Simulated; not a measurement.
## GaH$_{4}$ClO$_{2}$: molecular dynamics (part 1 of 3)

GaH$_{4}$ClO$_{2}$, computed with RKS PBE/def2-SVP.

It belongs to a series of runs on one base structure; here: dynamics from the highest image of the converged band. Figures and captions count atoms from 1; the log counts them from 0 in places.

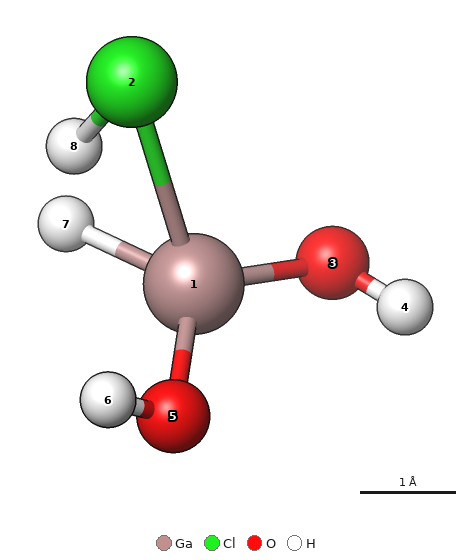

The input geometry (ball-and-stick view, seen at a tilt; atoms are numbered from 1 in the order of the input). Sticks mark near contacts. Bond lengths as drawn: Cl–Ga 2.51 Å, Cl–H 1.55 Å, Ga–H 1.71 Å, Ga–O 1.79 to 1.80 Å and H–O 0.98 Å.

## Input
```yaml
crystal:
  periodic: [false, false, false]
  atoms:
    - { symbol: Ga, position_ang: [0.073093, 0.255286, -0.112934] }
    - { symbol: Cl, position_ang: [-0.085265, -0.083341, 2.371416] }
    - { symbol: O, position_ang: [1.73494, -0.039124, -0.719371] }
    - { symbol: H, position_ang: [1.766696, -0.861736, -1.243488] }
    - { symbol: O, position_ang: [-1.394763, -0.416334, -0.905403] }
    - { symbol: H, position_ang: [-2.167351, -0.411587, -0.310166] }
    - { symbol: H, position_ang: [0.027041, 1.812865, 0.59289] }
    - { symbol: H, position_ang: [-0.009091, 1.226572, 1.544056] }
basis:
  gaussian: { orbitals: def2-SVP }
hamiltonian:
  xc: pbe
md:
  timestep: 0.5
  n_steps: 200
  ensemble: nve
  temperature: 100.0
  initial_velocities: maxwell_boltzmann
  seed: 3748
```

Run on 2 threads of AMD EPYC (Zen 3), 32 GiB of memory available, shared host.

Run as:
```bash
dft run input.yaml --threads 2 --pin off --max-ram 3072MiB --backend cpu --events-out ev --progress --plain --runs-dir out
```

## Output
```
Engine: dft, x86_64-unknown-linux-gnu
Functional definition: PBE
  parameter kappa = 0.804
  parameter beta = 0.06672455060314922
  exchange = pbe_x(kappa = kappa, mu = beta*pi^2/3)
  correlation = pbe_c(beta = beta)
1068 factors; their error is unknown
mean field evaluation 1: about -69017.1113 eV, gradient 8.5e1 eV
mean field evaluation 2: about -68895.7660 eV, gradient 2.3e2 eV
mean field evaluation 4: about -69028.4590 eV, gradient 2.4e1 eV
mean field evaluation 8: about -69029.6087 eV, gradient 2.5e-1 eV
mean field evaluation 16: about -69029.5632 eV, gradient 1.8e-4 eV
mean field -69029.56316098 eV, -2536.7896562474 hartree, gradient 3.3e-5 eV, S^2 0.000000; 0 other end points of the search recorded, 0 dependent functions left out
the calculation of the forces begins
reference -69029.56319896 eV, -2536.7896576435 hartree; 34, 34 occupied and 64, 64 virtual orbitals, 1068 factors
md step     0: t =     0.00 fs  T =   100.0 K  F+E_penalty+E_count = -69029.56316098 eV  E_kin = 0.077556 eV  conserved = -69029.48560498 eV  (27 SCF iters)
these checks for a lower state are left out or cut short: starts, cluster_reference, orbital_swaps, neighbouring_geometries, increment
1068 factors; their error is unknown
mean field -69029.56148217 eV, -2536.7895945525 hartree, gradient 1.2e-5 eV, S^2 0.000000; 0 other end points of the search recorded, 0 dependent functions left out
the calculation of the forces begins
reference -69029.56152021 eV, -2536.7895959502 hartree; 34, 34 occupied and 64, 64 virtual orbitals, 1068 factors
md step     1: t =     0.50 fs  T =    97.9 K  F+E_penalty+E_count = -69029.56148217 eV  E_kin = 0.075922 eV  conserved = -69029.48556010 eV  (32 SCF iters)
[... from here on the SCF iterations and repeated set-up lines of each step are left out, up to the last step ...]
md step     2: t =     1.00 fs  T =    92.3 K  F+E_penalty+E_count = -69029.55704015 eV  E_kin = 0.071575 eV  conserved = -69029.48546484 eV  (32 SCF iters)
md step     3: t =     1.50 fs  T =    85.0 K  F+E_penalty+E_count = -69029.55129627 eV  E_kin = 0.065936 eV  conserved = -69029.48536032 eV  (32 SCF iters)
md step     4: t =     2.00 fs  T =    78.1 K  F+E_penalty+E_count = -69029.54587695 eV  E_kin = 0.060593 eV  conserved = -69029.48528444 eV  (32 SCF iters)
md step     5: t =     2.50 fs  T =    73.1 K  F+E_penalty+E_count = -69029.54197326 eV  E_kin = 0.056713 eV  conserved = -69029.48526003 eV  (32 SCF iters)
md step     6: t =     3.00 fs  T =    70.5 K  F+E_penalty+E_count = -69029.53996804 eV  E_kin = 0.054677 eV  conserved = -69029.48529134 eV  (32 SCF iters)
md step     7: t =     3.50 fs  T =    69.6 K  F+E_penalty+E_count = -69029.53936773 eV  E_kin = 0.054005 eV  conserved = -69029.48536320 eV  (32 SCF iters)
md step     8: t =     4.00 fs  T =    69.1 K  F+E_penalty+E_count = -69029.53904986 eV  E_kin = 0.053606 eV  conserved = -69029.48544385 eV  (32 SCF iters)
md step     9: t =     4.50 fs  T =    67.4 K  F+E_penalty+E_count = -69029.53777076 eV  E_kin = 0.052277 eV  conserved = -69029.48549335 eV  (32 SCF iters)
md step    10: t =     5.00 fs  T =    63.6 K  F+E_penalty+E_count = -69029.53478838 eV  E_kin = 0.049308 eV  conserved = -69029.48547993 eV  (32 SCF iters)
md step    11: t =     5.50 fs  T =    57.9 K  F+E_penalty+E_count = -69029.53034311 eV  E_kin = 0.044944 eV  conserved = -69029.48539959 eV  (32 SCF iters)
md step    12: t =     6.00 fs  T =    52.1 K  F+E_penalty+E_count = -69029.52569724 eV  E_kin = 0.040410 eV  conserved = -69029.48528748 eV  (32 SCF iters)
md step    13: t =     6.50 fs  T =    48.2 K  F+E_penalty+E_count = -69029.52257978 eV  E_kin = 0.037374 eV  conserved = -69029.48520545 eV  (32 SCF iters)
md step    14: t =     7.00 fs  T =    47.8 K  F+E_penalty+E_count = -69029.52224520 eV  E_kin = 0.037041 eV  conserved = -69029.48520446 eV  (32 SCF iters)
md step    15: t =     7.50 fs  T =    50.8 K  F+E_penalty+E_count = -69029.52470490 eV  E_kin = 0.039416 eV  conserved = -69029.48528899 eV  (32 SCF iters)
md step    16: t =     8.00 fs  T =    55.8 K  F+E_penalty+E_count = -69029.52865965 eV  E_kin = 0.043246 eV  conserved = -69029.48541357 eV  (32 SCF iters)
md step    17: t =     8.50 fs  T =    60.2 K  F+E_penalty+E_count = -69029.53218705 eV  E_kin = 0.046673 eV  conserved = -69029.48551382 eV  (28 SCF iters)
md step    18: t =     9.00 fs  T =    62.1 K  F+E_penalty+E_count = -69029.53371808 eV  E_kin = 0.048171 eV  conserved = -69029.48554673 eV  (32 SCF iters)
md step    19: t =     9.50 fs  T =    60.9 K  F+E_penalty+E_count = -69029.53271048 eV  E_kin = 0.047202 eV  conserved = -69029.48550844 eV  (32 SCF iters)
md step    20: t =    10.00 fs  T =    57.1 K  F+E_penalty+E_count = -69029.52973223 eV  E_kin = 0.044306 eV  conserved = -69029.48542631 eV  (32 SCF iters)
md step    21: t =    10.50 fs  T =    52.5 K  F+E_penalty+E_count = -69029.52605249 eV  E_kin = 0.040713 eV  conserved = -69029.48533966 eV  (32 SCF iters)
md step    22: t =    11.00 fs  T =    48.7 K  F+E_penalty+E_count = -69029.52302854 eV  E_kin = 0.037746 eV  conserved = -69029.48528279 eV  (32 SCF iters)
md step    23: t =    11.50 fs  T =    46.8 K  F+E_penalty+E_count = -69029.52155908 eV  E_kin = 0.036284 eV  conserved = -69029.48527538 eV  (32 SCF iters)
md step    24: t =    12.00 fs  T =    47.0 K  F+E_penalty+E_count = -69029.52176737 eV  E_kin = 0.036449 eV  conserved = -69029.48531825 eV  (32 SCF iters)
md step    25: t =    12.50 fs  T =    48.5 K  F+E_penalty+E_count = -69029.52298408 eV  E_kin = 0.037590 eV  conserved = -69029.48539437 eV  (32 SCF iters)
md step    26: t =    13.00 fs  T =    49.7 K  F+E_penalty+E_count = -69029.52402801 eV  E_kin = 0.038557 eV  conserved = -69029.48547113 eV  (32 SCF iters)
md step    27: t =    13.50 fs  T =    49.3 K  F+E_penalty+E_count = -69029.52372622 eV  E_kin = 0.038217 eV  conserved = -69029.48550953 eV  (32 SCF iters)
md step    28: t =    14.00 fs  T =    46.5 K  F+E_penalty+E_count = -69029.52151796 eV  E_kin = 0.036036 eV  conserved = -69029.48548184 eV  (32 SCF iters)
md step    29: t =    14.50 fs  T =    41.9 K  F+E_penalty+E_count = -69029.51787555 eV  E_kin = 0.032486 eV  conserved = -69029.48538957 eV  (32 SCF iters)
md step    30: t =    15.00 fs  T =    37.4 K  F+E_penalty+E_count = -69029.51425521 eV  E_kin = 0.028982 eV  conserved = -69029.48527326 eV  (32 SCF iters)
md step    31: t =    15.50 fs  T =    35.2 K  F+E_penalty+E_count = -69029.51245912 eV  E_kin = 0.027262 eV  conserved = -69029.48519664 eV  (31 SCF iters)
md step    32: t =    16.00 fs  T =    36.7 K  F+E_penalty+E_count = -69029.51366831 eV  E_kin = 0.028462 eV  conserved = -69029.48520643 eV  (30 SCF iters)
md step    33: t =    16.50 fs  T =    41.8 K  F+E_penalty+E_count = -69029.51773363 eV  E_kin = 0.032433 eV  conserved = -69029.48530039 eV  (31 SCF iters)
md step    34: t =    17.00 fs  T =    48.7 K  F+E_penalty+E_count = -69029.52321271 eV  E_kin = 0.037785 eV  conserved = -69029.48542779 eV  (30 SCF iters)
md step    35: t =    17.50 fs  T =    54.9 K  F+E_penalty+E_count = -69029.52813800 eV  E_kin = 0.042615 eV  conserved = -69029.48552339 eV  (28 SCF iters)
md step    36: t =    18.00 fs  T =    58.6 K  F+E_penalty+E_count = -69029.53100449 eV  E_kin = 0.045456 eV  conserved = -69029.48554807 eV  (30 SCF iters)
md step    37: t =    18.50 fs  T =    59.2 K  F+E_penalty+E_count = -69029.53139230 eV  E_kin = 0.045891 eV  conserved = -69029.48550155 eV  (30 SCF iters)
md step    38: t =    19.00 fs  T =    57.5 K  F+E_penalty+E_count = -69029.52998910 eV  E_kin = 0.044575 eV  conserved = -69029.48541435 eV  (31 SCF iters)
md step    39: t =    19.50 fs  T =    55.2 K  F+E_penalty+E_count = -69029.52813561 eV  E_kin = 0.042809 eV  conserved = -69029.48532626 eV  (31 SCF iters)
md step    40: t =    20.00 fs  T =    54.1 K  F+E_penalty+E_count = -69029.52719868 eV  E_kin = 0.041927 eV  conserved = -69029.48527208 eV  (31 SCF iters)
md step    41: t =    20.50 fs  T =    55.1 K  F+E_penalty+E_count = -69029.52802622 eV  E_kin = 0.042756 eV  conserved = -69029.48527003 eV  (31 SCF iters)
md step    42: t =    21.00 fs  T =    58.4 K  F+E_penalty+E_count = -69029.53064836 eV  E_kin = 0.045328 eV  conserved = -69029.48531995 eV  (31 SCF iters)
md step    43: t =    21.50 fs  T =    63.0 K  F+E_penalty+E_count = -69029.53428173 eV  E_kin = 0.048879 eV  conserved = -69029.48540277 eV  (31 SCF iters)
md step    44: t =    22.00 fs  T =    67.2 K  F+E_penalty+E_count = -69029.53763945 eV  E_kin = 0.052155 eV  conserved = -69029.48548418 eV  (31 SCF iters)
md step    45: t =    22.50 fs  T =    69.6 K  F+E_penalty+E_count = -69029.53947748 eV  E_kin = 0.053953 eV  conserved = -69029.48552474 eV  (31 SCF iters)
md step    46: t =    23.00 fs  T =    69.3 K  F+E_penalty+E_count = -69029.53920721 eV  E_kin = 0.053710 eV  conserved = -69029.48549748 eV  (31 SCF iters)
md step    47: t =    23.50 fs  T =    66.9 K  F+E_penalty+E_count = -69029.53729540 eV  E_kin = 0.051888 eV  conserved = -69029.48540737 eV  (31 SCF iters)
md step    48: t =    24.00 fs  T =    64.3 K  F+E_penalty+E_count = -69029.53516180 eV  E_kin = 0.049864 eV  conserved = -69029.48529827 eV  (31 SCF iters)
md step    49: t =    24.50 fs  T =    63.5 K  F+E_penalty+E_count = -69029.53449194 eV  E_kin = 0.049259 eV  conserved = -69029.48523342 eV  (31 SCF iters)
md step    50: t =    25.00 fs  T =    65.8 K  F+E_penalty+E_count = -69029.53627789 eV  E_kin = 0.051023 eV  conserved = -69029.48525453 eV  (31 SCF iters)
md step    51: t =    25.50 fs  T =    70.7 K  F+E_penalty+E_count = -69029.54019135 eV  E_kin = 0.054840 eV  conserved = -69029.48535154 eV  (31 SCF iters)
md step    52: t =    26.00 fs  T =    76.4 K  F+E_penalty+E_count = -69029.54473566 eV  E_kin = 0.059266 eV  conserved = -69029.48546917 eV  (31 SCF iters)
md step    53: t =    26.50 fs  T =    80.6 K  F+E_penalty+E_count = -69029.54807933 eV  E_kin = 0.062534 eV  conserved = -69029.48554500 eV  (31 SCF iters)
md step    54: t =    27.00 fs  T =    81.8 K  F+E_penalty+E_count = -69029.54901179 eV  E_kin = 0.063466 eV  conserved = -69029.48554611 eV  (28 SCF iters)
md step    55: t =    27.50 fs  T =    79.9 K  F+E_penalty+E_count = -69029.54746948 eV  E_kin = 0.061990 eV  conserved = -69029.48547952 eV  (31 SCF iters)
md step    56: t =    28.00 fs  T =    76.2 K  F+E_penalty+E_count = -69029.54445005 eV  E_kin = 0.059070 eV  conserved = -69029.48537970 eV  (31 SCF iters)
md step    57: t =    28.50 fs  T =    72.5 K  F+E_penalty+E_count = -69029.54149003 eV  E_kin = 0.056202 eV  conserved = -69029.48528833 eV  (31 SCF iters)
md step    58: t =    29.00 fs  T =    70.6 K  F+E_penalty+E_count = -69029.54001478 eV  E_kin = 0.054777 eV  conserved = -69029.48523807 eV  (31 SCF iters)
md step    59: t =    29.50 fs  T =    71.7 K  F+E_penalty+E_count = -69029.54081634 eV  E_kin = 0.055572 eV  conserved = -69029.48524438 eV  (31 SCF iters)
md step    60: t =    30.00 fs  T =    75.4 K  F+E_penalty+E_count = -69029.54380081 eV  E_kin = 0.058497 eV  conserved = -69029.48530339 eV  (31 SCF iters)
md step    61: t =    30.50 fs  T =    80.8 K  F+E_penalty+E_count = -69029.54805449 eV  E_kin = 0.062663 eV  conserved = -69029.48539170 eV  (31 SCF iters)
md step    62: t =    31.00 fs  T =    86.1 K  F+E_penalty+E_count = -69029.55221844 eV  E_kin = 0.066746 eV  conserved = -69029.48547216 eV  (31 SCF iters)
md step    63: t =    31.50 fs  T =    89.7 K  F+E_penalty+E_count = -69029.55507876 eV  E_kin = 0.069574 eV  conserved = -69029.48550518 eV  (30 SCF iters)
md step    64: t =    32.00 fs  T =    91.2 K  F+E_penalty+E_count = -69029.55617623 eV  E_kin = 0.070708 eV  conserved = -69029.48546822 eV  (30 SCF iters)
md step    65: t =    32.50 fs  T =    91.2 K  F+E_penalty+E_count = -69029.55613423 eV  E_kin = 0.070759 eV  conserved = -69029.48537519 eV  (30 SCF iters)
md step    66: t =    33.00 fs  T =    91.7 K  F+E_penalty+E_count = -69029.55642643 eV  E_kin = 0.071149 eV  conserved = -69029.48527752 eV  (30 SCF iters)
md step    67: t =    33.50 fs  T =    94.6 K  F+E_penalty+E_count = -69029.55857576 eV  E_kin = 0.073337 eV  conserved = -69029.48523921 eV  (30 SCF iters)
md step    68: t =    34.00 fs  T =   100.4 K  F+E_penalty+E_count = -69029.56318631 eV  E_kin = 0.077894 eV  conserved = -69029.48529218 eV  (29 SCF iters)
md step    69: t =    34.50 fs  T =   108.4 K  F+E_penalty+E_count = -69029.56945528 eV  E_kin = 0.084040 eV  conserved = -69029.48541509 eV  (30 SCF iters)
md step    70: t =    35.00 fs  T =   116.0 K  F+E_penalty+E_count = -69029.57552268 eV  E_kin = 0.089981 eV  conserved = -69029.48554178 eV  (30 SCF iters)
md step    71: t =    35.50 fs  T =   121.0 K  F+E_penalty+E_count = -69029.57945922 eV  E_kin = 0.093851 eV  conserved = -69029.48560811 eV  (30 SCF iters)
md step    72: t =    36.00 fs  T =   122.1 K  F+E_penalty+E_count = -69029.58024967 eV  E_kin = 0.094664 eV  conserved = -69029.48558542 eV  (30 SCF iters)
md step    73: t =    36.50 fs  T =   119.6 K  F+E_penalty+E_count = -69029.57825212 eV  E_kin = 0.092765 eV  conserved = -69029.48548698 eV  (28 SCF iters)
md step    74: t =    37.00 fs  T =   115.6 K  F+E_penalty+E_count = -69029.57501004 eV  E_kin = 0.089656 eV  conserved = -69029.48535366 eV  (30 SCF iters)
md step    75: t =    37.50 fs  T =   112.7 K  F+E_penalty+E_count = -69029.57262519 eV  E_kin = 0.087392 eV  conserved = -69029.48523282 eV  (30 SCF iters)
md step    76: t =    38.00 fs  T =   113.3 K  F+E_penalty+E_count = -69029.57300530 eV  E_kin = 0.087841 eV  conserved = -69029.48516414 eV  (30 SCF iters)
md step    77: t =    38.50 fs  T =   118.7 K  F+E_penalty+E_count = -69029.57723475 eV  E_kin = 0.092066 eV  conserved = -69029.48516916 eV  (31 SCF iters)
md step    78: t =    39.00 fs  T =   128.9 K  F+E_penalty+E_count = -69029.58523500 eV  E_kin = 0.099989 eV  conserved = -69029.48524589 eV  (31 SCF iters)
md step    79: t =    39.50 fs  T =   142.4 K  F+E_penalty+E_count = -69029.59580398 eV  E_kin = 0.110436 eV  conserved = -69029.48536788 eV  (31 SCF iters)
md step    80: t =    40.00 fs  T =   156.7 K  F+E_penalty+E_count = -69029.60704688 eV  E_kin = 0.121558 eV  conserved = -69029.48548901 eV  (30 SCF iters)
md step    81: t =    40.50 fs  T =   169.6 K  F+E_penalty+E_count = -69029.61709822 eV  E_kin = 0.131538 eV  conserved = -69029.48556018 eV  (30 SCF iters)
md step    82: t =    41.00 fs  T =   179.6 K  F+E_penalty+E_count = -69029.62487590 eV  E_kin = 0.139322 eV  conserved = -69029.48555419 eV  (31 SCF iters)
md step    83: t =    41.50 fs  T =   187.0 K  F+E_penalty+E_count = -69029.63049357 eV  E_kin = 0.145012 eV  conserved = -69029.48548123 eV  (31 SCF iters)
md step    84: t =    42.00 fs  T =   193.0 K  F+E_penalty+E_count = -69029.63505450 eV  E_kin = 0.149659 eV  conserved = -69029.48539535 eV  (30 SCF iters)
md step    85: t =    42.50 fs  T =   199.2 K  F+E_penalty+E_count = -69029.63984340 eV  E_kin = 0.154486 eV  conserved = -69029.48535710 eV  (30 SCF iters)
md step    86: t =    43.00 fs  T =   206.3 K  F+E_penalty+E_count = -69029.64541919 eV  E_kin = 0.160027 eV  conserved = -69029.48539221 eV  (29 SCF iters)
md step    87: t =    43.50 fs  T =   213.7 K  F+E_penalty+E_count = -69029.65123262 eV  E_kin = 0.165760 eV  conserved = -69029.48547306 eV  (30 SCF iters)
md step    88: t =    44.00 fs  T =   219.8 K  F+E_penalty+E_count = -69029.65604016 eV  E_kin = 0.170499 eV  conserved = -69029.48554095 eV  (31 SCF iters)
md step    89: t =    44.50 fs  T =   223.4 K  F+E_penalty+E_count = -69029.65878831 eV  E_kin = 0.173240 eV  conserved = -69029.48554796 eV  (31 SCF iters)
```

Time and hardware: the PBE/def2-SVP dynamics run behind this (8 atoms in its input) took 4.6 min of wall time on 2 threads of AMD EPYC 7R43 (Zen 3). The machine was shared, so the time is rough. The program was a development build.
